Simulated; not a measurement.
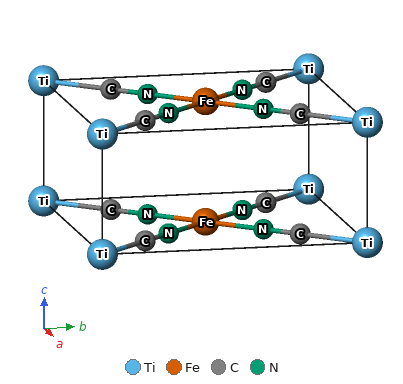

Shown here is a ball-and-stick view of the crystal, taken slightly off an axis. One conventional unit cell is outlined, and atoms on its boundary appear in each equivalent place. Cell: a = 7.30 Å, b = 7.30 Å, c = 3.31 Å, α = 90.00°, β = 90.00°, γ = 90.00°.

The cell started as a structure type filled with these elements by a generator (whether the compound takes this form wasn't checked). Earlier steps of the study, as a rule a relaxation of our own, may have changed the cell and positions, so they can lie some per cent off the listed ones. A calculation with the program used it as input.

Give a description of the structure.

Answer. Composition: TiFeC$_{4}$N$_{4}$. It is primitive tetragonal, space group P4/mmm (No. 123). With Z = 1, the cell contains 1 Ti, 1 Fe, 4 C, 4 N. The coordination shell of Ti holds four C in a square planar arrangement at about 2.1 Å. Fe is coordinated by four N in a square planar arrangement at about 1.8 Å. About every C there is one Ti and one N in a nearly linear arrangement (about 2.1 Å to Ti, 1.2 Å to N). Each N has one Fe and one C in a nearly linear arrangement (about 1.8 Å to Fe, 1.2 Å to C). Not all metal-metal contacts are counted. The bonds build TiFeC4N4 layers parallel to (001).

The calculation: unnamed code, DFT PBE, scalar-relativistic, plane waves, PAW, with an energy cutoff of 420 eV, k-points on a 6×6×12 grid, Gaussian smearing of 0.1 eV, collinear spins.

Which atoms carry magnetic moments in this run, and how do they order?

Answer. The state reached is ferrimagnetic. Sizes: Ti 0.9 μB and Fe 1.5 μB; net moment 0.0 μB in the run's cell of 10 atoms.

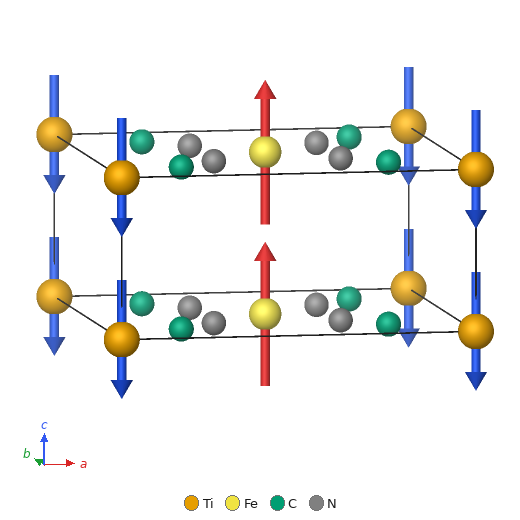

Site moments above 0.25 μB as arrows, small induced ones on non-metal atoms left out (red along the largest or up, blue against, purple across). The run's cell of 10 atoms is drawn.

Classify it as metallic or gapped, with the value.

Answer. A metal: bands cross the Fermi level.

Give the Bader charge of each element.

Answer. Ti +1.58 e; Fe +1.24 e; C +0.60 e; N -1.30 e.

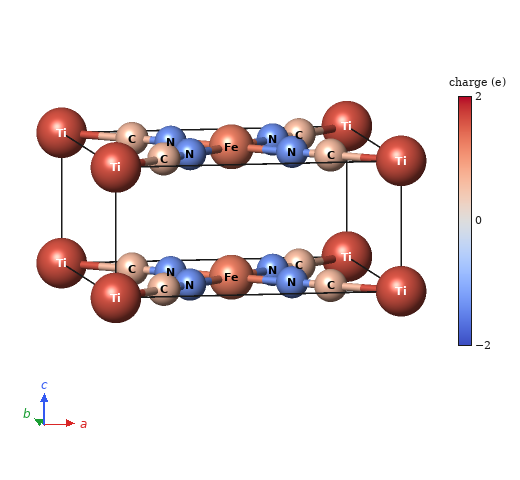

The atoms coloured by those charges. The run's cell of 10 atoms is drawn.

Do the forces and the stress vanish for this geometry?

Answer. Yes. All forces vanish to within 0.01 eV/Å. The pressure is 0.0 GPa, close to zero.

Run time: the run behind this (10 atoms in its input, 2 SCF iterations) took 5.8 min of wall time on one thread of Intel Xeon Platinum 8259CL (Skylake/Cascade Lake), with a peak memory of 1.3 GiB. Launch command: `dft run input.yaml --threads 1 --pin off --max-ram 2560MiB --backend cpu --events-out ev --progress --plain --runs-dir out`. The host was shared with other jobs. The program was a development build.
